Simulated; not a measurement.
# Simulated STM of Fe monolayer on Ag(111), started ferromagnetic, part 3 of 3

Wanted: filled- and empty-state images of Fe monolayer on Ag(111), started ferromagnetic.

Plane-wave DFT, PBE, built-in PAW (the session's first sound run).

So far, work function, upper face (eV): step 2 (relaxation) 4.39; step 3 (band densities for the images) 4.36.

## 4. Varying the input

Level of this step: plane-wave DFT, PBE, built-in PAW; Tersoff-Hamann images.

A run with a changed input: it repeats the earlier run that gave the images with kpoints.mp_grid.grid from [12, 24, 1] to [3, 6, 1]; its output block differs too.

input.yaml reads:

```yaml
crystal:
  lattice:
    - [5.7841334701, 0.0, 0.0]
    - [1.4460333675, 2.504603262, 0.0]
    - [0.0, 0.0, 26.3184253813]
  atoms:
    - { symbol: Ag, position: [0.33333333, 0.66666667, 0.3229676501] }
    - { symbol: Ag, position: [0.83333333, 0.66666667, 0.3229676501] }
    - { symbol: Ag, position: [0.0, 0.0, 0.4126904419] }
    - { symbol: Ag, position: [0.5, 0.0, 0.4126904419] }
    - { symbol: Ag, position: [0.1654523861, 0.3359134628, 0.5045388042] }
    - { symbol: Ag, position: [0.6654523861, 0.3359134628, 0.5045388042] }
    - { symbol: Ag, position: [0.3301688576, 0.6729914702, 0.5965842015] }
    - { symbol: Ag, position: [0.8301688576, 0.6729914702, 0.5965842015] }
    - { symbol: Fe, position: [-0.002848607, 0.0057524937, 0.680555933], spin: 3.0 }
    - { symbol: Fe, position: [0.497151393, 0.0057524937, 0.680555933], spin: 3.0 }
magnetization:
  spin_polarized: true
kpoints:
  mp_grid: { grid: [3, 6, 1] }
hamiltonian:
  xc: pbe
scf:
  occupations: { method: fermi_dirac, width: 0.05 }
  convergence: { dr2_threshold: 1.0e-09 }
  n_extra_bands: 22
efield:
  axis: 3
  dipole_correction: true
  ramp_position: 0.97
  ramp_width: 0.06
output:
  band_densities: [{ e_range: [-0.5, 0] }, { e_range: [0, 0.5] }]
  write_potential: true
  write_density: true
  volumetric_format: npy
```

Run with:

```sh
dft run input.yaml --threads 4 --pin off --max-ram 12288MiB --backend cpu --events-out ev --progress --plain --runs-dir out
```

Numbers of over 12 decimals in the logs are rounded to 6 here.

What it wrote:

```text
[...]
Crystal: 10 atoms, lattice volume = 381.274 Å³
Basis set: ecut = 420 eV, 7467 PW (Γ)
Bands: 114, of which v1, the nominal top of the filled ones, is band 92 counted from 1 (91 counted from 0)
Symmetry: 2 space group operations
k-points: 10 of 18 (time reversal used)
[...]
Starting moments: Σ|m| = 6 μB on 2 of 10 sites
[...]
SCF iter   1: F=—  HF=-69682.322604 eV  |F-HF|=—  |Δ(HF+E_count)|=         —  Δρ=2.75e-2 (↑2.75e-2 ↓2.71e-2)  dr2=6.36e1  dr2_m=9.73e-2  M=5.383 μB ∫|m|=6.025 μB  β_m=1.00  ethr=3.10e-3  p=0.000 e·Å  D=7.12e-7 V/Å  ΔV_dip=-0.00 eV  dr2_dipole=2.76e1  V_vac-E_F(+/−)=4.99/4.99 eV  ⟨swp⟩=6.5  Hψ=8883  notcnv=0  defer=100
[...]
SCF iter  17: F=-69680.973284 eV  HF=-69680.973284 eV  |F-HF|=9.46e-10  |Δ(HF+E_count)|=  1.31e-10  Δρ=2.24e-7 (↑9.24e-8 ↓2.24e-7)  dr2=7.13e-10  dr2_m=2.36e-11  M=5.713 μB ∫|m|=6.683 μB  ethr=1.00e-12  p=0.002 e·Å  D=9.36e-4 V/Å  ΔV_dip=-0.02 eV  dr2_dipole=2.82e-10  V_vac-E_F(+/−)=4.32/4.35 eV  ⟨swp⟩=11.3  Hψ=8255  notcnv=0
SCF 1 converged in 17 iterations: F = -69680.973284 eV  dr2 = 7.13e-10
[...]
SCF converged after 17 iterations
Magnetization: 5.7135 μB (94.8567 up, 89.1433 down)
Absolute magnetization: 6.6889 μB (∫|ρ↑−ρ↓|, with the PAW one-centre terms)
[...]
Per-site moments (μB) at R_I (Å): [(-0.017682, 1.192978), (-0.017682, 1.192978), (-0.022732, 1.192978), (-0.022732, 1.192978), (-0.00265681, 1.192978), (-0.00265681, 1.192978), (0.00436624, 1.142175), (0.00436624, 1.142175), (3.024115, 1.142175), (3.024115, 1.142175)]
Free energy (F): -69680.973284 eV
[...]
Internal energy: -69680.898123 eV  (E = F + TS)
E sigma→0 (E₀):  -69680.935703 eV
Entropy (-TS):   -0.075161 eV (-7.516 meV/atom)
Fermi energy:    4.917809 eV
Dipole field:    D = 0.000920 V/Å  (p = 0.001938 e·Å, saw-weighted, corrected)
Work function:   Φ+ = 4.3227 eV   Φ− = 4.3468 eV
[...]
--- Band table (eV; the first three rows and the last of 20) ---
  k-point 0 ↑: bands = [... 88 lower, 2.5325, 2.5373, 2.7786, 2.8919, 2.8934, 3.5208, 4.1147, 4.8858, ... 18 higher]
  k-point 1 ↑: bands = [... 88 lower, 2.5491, 2.6358, 2.7388, 2.8847, 2.9790, 3.3725, 4.5929, 4.9902, ... 18 higher]
  k-point 2 ↑: bands = [... 88 lower, 2.7215, 2.8141, 2.9789, 3.2496, 3.5401, 4.5935, 4.9893, 5.2173, ... 18 higher]
  k-point 9 ↓: bands = [... 88 lower, 4.6236, 4.6236, 4.8984, 4.8994, 5.4326, 5.4329, 5.6973, 5.6975, ... 18 higher]
--- Band densities, each state counted as filled ---
  window                                       electrons  max residual (eV)  cut levels
  e_range: [-0.5, 0]                 1.166667 + 3.000000             2.6e-6           0
  e_range: [0, 0.5]                  1.388889 + 2.000000             6.5e-6           0
```

Wall time 55 s (4 threads of AMD EPYC 7R43, shared host); peak memory 1.7 GiB; 3.4 min of CPU time.

| quantity | this run | earlier run | difference |
| --- | --- | --- | --- |
| work function, upper face (eV) | 4.323 | 4.357 | -0.034 |
| work function, lower face (eV) | 4.347 | 4.449 | -0.10 |
| dipole along the normal (e·Å) | 0.001938 | 0.007356 | -0.0054 |
| total moment (μB) | 5.713 | 6.041 | -0.33 |
| decay constant at -0.5 V (Å⁻¹) | 1.274 | 1.167 | 0.11 |
| corrugation at -0.5 V, setpoint from 3 Å (Å) | 0.1157 | 0.07868 | 0.037 |
| corrugation at -0.5 V, setpoint from 3 Å, polarised tip (Å) | 0.06601 | 0.03758 | 0.028 |
| decay constant at +0.5 V (Å⁻¹) | 1.024 | 1.034 | -0.010 |
| corrugation at +0.5 V, setpoint from 3 Å (Å) | 0.04144 | 0.03092 | 0.011 |

What moves beyond 0.01 in its unit (for the dipole 0.5 % and 5e-5 e·Å, for corrugations under 0.1 Å a tenth of their size): dipole along the normal (-0.00542 e·Å), total moment (-0.327 μB), decay constant at -0.5 V (+0.107 Å⁻¹), work function, lower face (-0.102 eV) and corrugation at -0.5 V, setpoint from 3 Å, polarised tip (+0.0284 Å), among others.

The change shows in the results, which are not taken further.

## 5. Varying the input: efield.ramp_width = 0.15

Another changed input: it repeats the earlier run that gave the images with efield.ramp_width from 0.06 to 0.15; its output block differs too.

input.yaml: that of step 4 with these lines changed.

```diff
@@ -19,3 +19,3 @@
 kpoints:
-  mp_grid: { grid: [3, 6, 1] }
+  mp_grid: { grid: [12, 24, 1] }
 hamiltonian:
@@ -30,3 +30,3 @@
   ramp_position: 0.97
-  ramp_width: 0.06
+  ramp_width: 0.15
 output:
```

What it wrote:

```text
[...]
Crystal: 10 atoms, lattice volume = 381.274 Å³
Basis set: ecut = 420 eV, 7467 PW (Γ)
Bands: 114, of which v1, the nominal top of the filled ones, is band 92 counted from 1 (91 counted from 0)
Symmetry: 2 space group operations
k-points: 146 of 288 (time reversal used)
[...]
Starting moments: Σ|m| = 6 μB on 2 of 10 sites
[...]
SCF iter   1: F=—  HF=-69682.726946 eV  |F-HF|=—  |Δ(HF+E_count)|=         —  Δρ=2.65e-2 (↑2.64e-2 ↓2.65e-2)  dr2=4.25e1  dr2_m=1.63e-1  M=5.659 μB ∫|m|=6.008 μB  β_m=1.00  ethr=3.10e-3  p=-0.000 e·Å  D=-2.65e-7 V/Å  ΔV_dip=0.00 eV  dr2_dipole=1.66e1  V_vac-E_F(+/−)=5.17/5.17 eV  ⟨swp⟩=6.8  Hψ=133181  notcnv=0  defer=987
[...]
SCF iter  16: F=-69681.354427 eV  HF=-69681.354427 eV  |F-HF|=1.30e-9  |Δ(HF+E_count)|=  1.16e-10  Δρ=2.05e-7 (↑4.70e-8 ↓2.05e-7)  dr2=8.53e-10  dr2_m=3.21e-11  M=6.041 μB ∫|m|=6.603 μB  ethr=1.00e-12  p=0.007 e·Å  D=3.50e-3 V/Å  ΔV_dip=-0.09 eV  dr2_dipole=3.56e-10  V_vac-E_F(+/−)=4.36/4.45 eV  ⟨swp⟩=11.5  Hψ=124898  notcnv=0
WARN: efield: at this solve's end the planar-averaged density reaches 2.07e-5 e/Å³ inside the ramp window [0.9320, 0.1580] (bound 1e-5 e/Å³); the window's nearer edge stands 4.34 Å from this solve's nearest atom along the axis. Its work functions, free energy, forces, stress, dipole, levels and responses can be off, and this figure does not tell by how much. A short vacuum, a low `basis.ecutwfc` or `basis.ecutrho_ratio` and negative occupations (`scf.occupations.method`) can put density there. See the manual's quickstart, § The vacuum guard
SCF 1 converged in 16 iterations: F = -69681.354427 eV  dr2 = 8.53e-10
[...]
SCF converged after 16 iterations
Magnetization: 6.0409 μB (95.0205 up, 88.9795 down)
Absolute magnetization: 6.6060 μB (∫|ρ↑−ρ↓|, with the PAW one-centre terms)
[...]
Per-site moments (μB) at R_I (Å): [(-0.00533468, 1.192978), (-0.00533468, 1.192978), (-0.00403337, 1.192978), (-0.00403337, 1.192978), (-0.00679904, 1.192978), (-0.00679904, 1.192978), (0.010234, 1.142175), (0.010234, 1.142175), (3.077852, 1.142175), (3.077852, 1.142175)]
Free energy (F): -69681.354427 eV
[...]
Internal energy: -69681.300808 eV  (E = F + TS)
E sigma→0 (E₀):  -69681.327617 eV
Entropy (-TS):   -0.053619 eV (-5.362 meV/atom)
Fermi energy:    4.888087 eV
Dipole field:    D = 0.003481 V/Å  (p = 0.007335 e·Å, saw-weighted, corrected)
Work function:   Φ+ = 4.3569 eV   Φ− = 4.4482 eV
[...]
Vacuum region:   at the solve's end the planar-averaged density reaches 2.07e-5 e/Å³ inside the ramp window [0.9320, 0.1580] (bound 1e-5 e/Å³)
[...]
--- Band table (eV; the first three rows and the last of 292) ---
  k-point 0 ↑: bands = [... 88 lower, 2.4632, 2.4635, 2.6974, 2.8096, 2.8106, 3.4516, 4.0712, 4.8164, ... 18 higher]
  k-point 1 ↑: bands = [... 88 lower, 2.4643, 2.4772, 2.6848, 2.7653, 2.8095, 3.4029, 4.1530, 4.7660, ... 18 higher]
  k-point 2 ↑: bands = [... 88 lower, 2.5186, 2.6050, 2.6503, 2.6923, 2.8067, 3.2693, 4.3724, 4.6651, ... 18 higher]
  k-point 145 ↓: bands = [... 88 lower, 5.1476, 5.1476, 5.3204, 5.3204, 5.8707, 5.8707, 6.8396, 6.8396, ... 18 higher]
--- Band densities, each state counted as filled ---
  window                                       electrons  max residual (eV)  cut levels
  e_range: [-0.5, 0]                 0.656250 + 2.486111             2.6e-6           0
  e_range: [0, 0.5]                  1.024306 + 2.597222             4.8e-6           0
```

Run time: 12 min. Hardware: 4 threads; peak memory 11 GiB.

Numbers from this step:

- work function, lower face: 4.448 eV
- dipole along the normal: 0.007335 e·Å
- step between the vacuum levels: -0.09137 eV

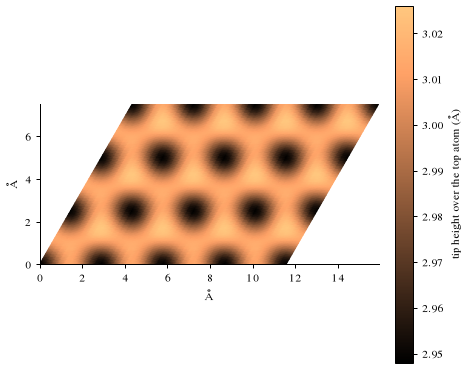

Tip height over the top atom over a1 and a2. Constant current at the density 2.742e-04 e/Å^3, sample bias -0.5 V. The cell is repeated, with its origin at the lower left corner.

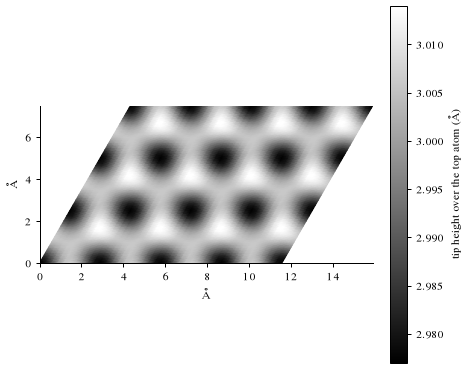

Tip height over the top atom over a1 and a2. Constant current at the density 2.492e-04 e/Å^3, sample bias -0.5 V, tip polarisation 0.4 along the up spin. The cell is repeated, with its origin at the lower left corner.

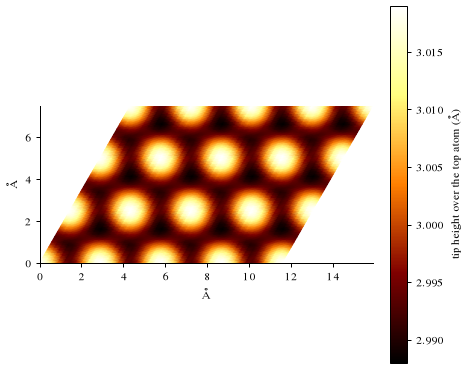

Tip height over the top atom over a1 and a2. Constant current at the density 6.911e-04 e/Å^3, sample bias +0.5 V. The cell is repeated, with its origin at the lower left corner.

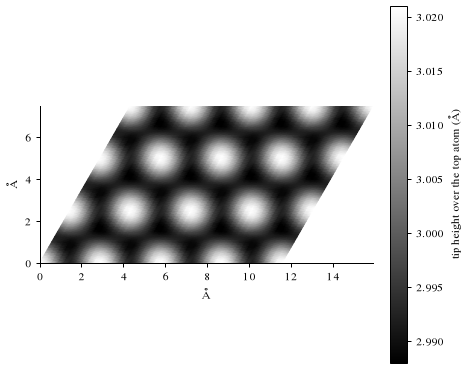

Tip height over the top atom over a1 and a2. Constant current at the density 5.943e-04 e/Å^3, sample bias +0.5 V, tip polarisation 0.4 along the up spin. The cell is repeated, with its origin at the lower left corner.

| quantity | this run | earlier run | difference |
| --- | --- | --- | --- |
| work function, upper face (eV) | 4.357 | 4.357 | 8.3e-5 |
| work function, lower face (eV) | 4.448 | 4.449 | -3.9e-4 |
| dipole along the normal (e·Å) | 0.007335 | 0.007356 | -2.1e-5 |
| total moment (μB) | 6.041 | 6.041 | 5.5e-7 |
| decay constant at -0.5 V (Å⁻¹) | 1.167 | 1.167 | 5.6e-6 |
| corrugation at -0.5 V, setpoint from 3 Å (Å) | 0.07868 | 0.07868 | 3.4e-7 |
| corrugation at -0.5 V, setpoint from 3 Å, polarised tip (Å) | 0.03758 | 0.03758 | 2.2e-7 |
| decay constant at +0.5 V (Å⁻¹) | 1.034 | 1.034 | 6.7e-6 |
| corrugation at +0.5 V, setpoint from 3 Å (Å) | 0.03092 | 0.03092 | -1.0e-7 |

Nothing in the table moves by 0.01 in its unit (for the dipole 0.5 % and 5e-5 e·Å).

## 6. What came out

* work function: 4.36 eV
* filled states, sample bias -0.1 V, setpoint the mean density at 3 Å: corrugation 0.030 Å, highest over Ag
* filled states, sample bias -0.1 V, setpoint the mean density at 4.5 Å: corrugation 0.0088 Å, too flat to name a site
* filled states, sample bias -0.5 V, setpoint the mean density at 3 Å: corrugation 0.079 Å, highest over Ag
* filled states, sample bias -0.5 V, setpoint the mean density at 4.5 Å: corrugation 0.021 Å, highest over Ag
* filled states, sample bias -1 V, setpoint the mean density at 3 Å: corrugation 0.068 Å, highest over Ag
* filled states, sample bias -1 V, setpoint the mean density at 4.5 Å: corrugation 0.017 Å, highest over Ag
* empty states, sample bias +0.1 V, setpoint the mean density at 3 Å: corrugation 0.0060 Å, too flat to name a site
* empty states, sample bias +0.1 V, setpoint the mean density at 4.5 Å: corrugation 0.0029 Å, too flat to name a site
* empty states, sample bias +0.5 V, setpoint the mean density at 3 Å: corrugation 0.031 Å, highest over Fe
* empty states, sample bias +0.5 V, setpoint the mean density at 4.5 Å: corrugation 0.0014 Å, too flat to name a site
* empty states, sample bias +1 V, setpoint the mean density at 3 Å: corrugation 0.053 Å, highest over Fe
* empty states, sample bias +1 V, setpoint the mean density at 4.5 Å: corrugation 0.0058 Å, too flat to name a site

What this shows: The bright spots lie over Ag in the filled states and over Fe in the empty states, with corrugations from 0.0014 to 0.079 Å. Between 3 and 5 Å the density falls as exp(−2κz) with κ from 1.03 to 1.17 Å⁻¹, so the current drops by a factor of 7.9 to 10 per ångström. A spin-polarised tip changes the corrugation; over all biases run the largest change is from 0.068 to 0.027 Å. Windows of 0.1 eV or less hold few states of the mesh, so their images are sensitive to sampling. The Tersoff-Hamann model takes an s-wave tip and leaves out forces between tip and sample. The in-plane cell was held at the value typed in, not relaxed. The magnetic order is the one reached from the typed start; other orders were not compared. Spin-orbit coupling is left out, which matters for the bands of elements this heavy.

[Logs are printed without paths, hosts, clocks, repeated set-up lines and the standing remarks that a program may print on its own settings, such as how far it seeks lower states.]

[Hosts, paths, dates, database ids (printed as entryN), source tags and the programs' standing remarks are cut or masked in the printed files.]
